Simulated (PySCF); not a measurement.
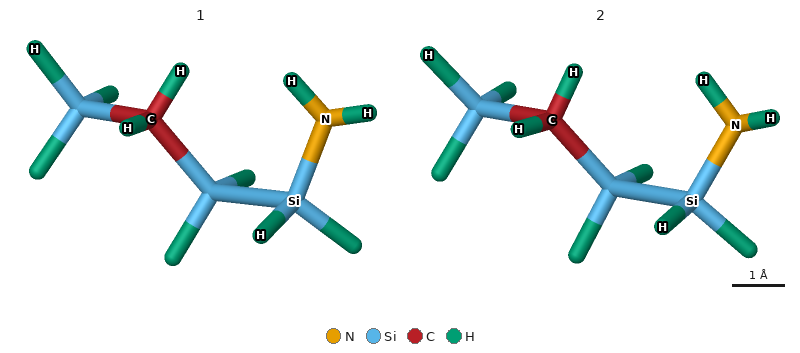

Two geometries of CH₁₁NSi₃, drawn at one scale. One is the start of a relaxation, the other its converged end. A stick model, seen at a tilt.

The calculation used PySCF 2.14.0, density-fitted response routines, PBE0-D3(BJ)/def2-SVP geometry optimisation, gas phase. 

Which of the two is the end point?

Structure 1 is the relaxed one. The start comes from GFN2-xTB. Its atoms were then displaced at random by about 0.03 Å. After 12 geometry steps the energy has fallen by 0.737 eV. An H atom moves most after the best rigid fit: 0.28 Å. Largest moves by element: H 0.28 Å, N 0.24 Å, Si 0.09 Å, C 0.07 Å. Among the contacts that change: C–Si 2.010 → 1.882 Å, H–Si 1.382 → 1.495 Å, C–H 1.035 → 1.104 Å, C–Si 1.827 → 1.894 Å. Bond angles that change, for instance: Si–C–H 99.3° → 108.5°, Si–C–H 117.4° → 109.2°, Si–Si–H 115.2° → 108.5°.

Run time: the PBE0-D3(BJ)/def2-SVP geometry optimisation behind this (16 atoms in its input) took 1.9 min of wall time on one thread of Intel Xeon Platinum 8375C, with a peak memory of 0.51 GiB. The host was shared with other jobs, which can slow a run.
